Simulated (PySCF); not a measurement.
## Electronic structure of C₄H₇GeO (doublet) in real space

| atom | x (Å) | y (Å) | z (Å) |
| --- | --- | --- | --- |
| C | 1.6145 | 0.2303 | 0.0633 |
| C | 0.4540 | -0.3964 | 0.8217 |
| O | -0.1612 | -1.4109 | 0.0593 |
| C | -1.1948 | -1.0003 | -0.7002 |
| C | -1.7839 | 0.1890 | -0.5251 |
| Ge | -0.9949 | 1.0681 | 1.0388 |
| H | 2.0820 | 0.9961 | 0.6779 |
| H | 1.2608 | 0.6871 | -0.8597 |
| H | 2.3559 | -0.5293 | -0.1861 |
| H | 0.8103 | -0.8731 | 1.7364 |
| H | -1.4637 | -1.7467 | -1.4393 |
| H | -2.6589 | 0.4431 | -1.0974 |
| H | -0.3245 | 2.3436 | 0.3927 |

Geometry: GFN2-xTB.

The calculation used UKS B3LYP, def2-TZVP-core on Ge, pcH-1 on C H O, non-relativistic, mean-field spin-orbit, GIAO in PySCF 2.14.0, density-fitted response routines.

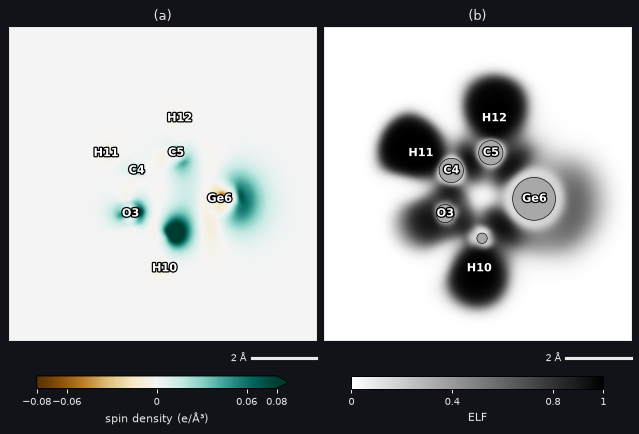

Figure 1. (a) spin density (α minus β); (b) ELF on the plane of atoms O3, C4 and C5. Grey discs cover the atomic cores in the ELF map.

### Interpret the plot.

Atoms in the plane: O, C, Ge and H.
C–C (1.34 Å): the ELF peaks at about 0.95 between the atoms; a short, multiple covalent bond.
C–O (1.35 Å): the ELF peaks at about 0.90 between the atoms: a polar covalent bond.
C–Ge (1.96 Å): the ELF peaks at about 0.90 in the valence shell of C, 0.7 Å from its nucleus, and is about 0.65 at the midpoint.
C–H (1.08 Å): the ELF climbs to about 1 towards the hydrogen, as it does in any bond to H: a covalent bond by its length.
The ELF also peaks beside O3, away from the bonds: non-bonding electrons, paired or unpaired.
The unpaired spin (1 electron) lies mostly on Ge6 (about 0.6), H13 (about 0.1), C2 (about 0.1), C4 (about 0.1) and O3 (about 0.1), in electrons by Hirshfeld's partition.

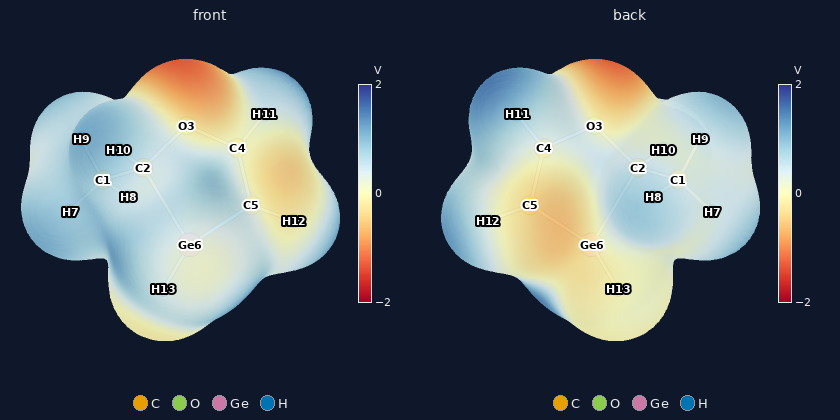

Figure 2. The molecular electrostatic potential painted on the density surface at 0.004 e/bohr³, seen from the front and from behind; red is negative and blue positive.

### Where is the surface potential most negative and most positive?

The most negative region (about −1.2 V, or −28 kcal/mol for a unit charge) lies over O3, the most positive (about +1.5 V, or +35 kcal/mol for a unit charge) over H11. O3 is the likeliest acceptor of a hydrogen bond.

Timing: the PySCF run behind this (13 atoms in its input) needed 3.7 min (wall time) on one thread of Arm Neoverse N1, with a peak memory of 1.1 GiB. The host was shared with other jobs.
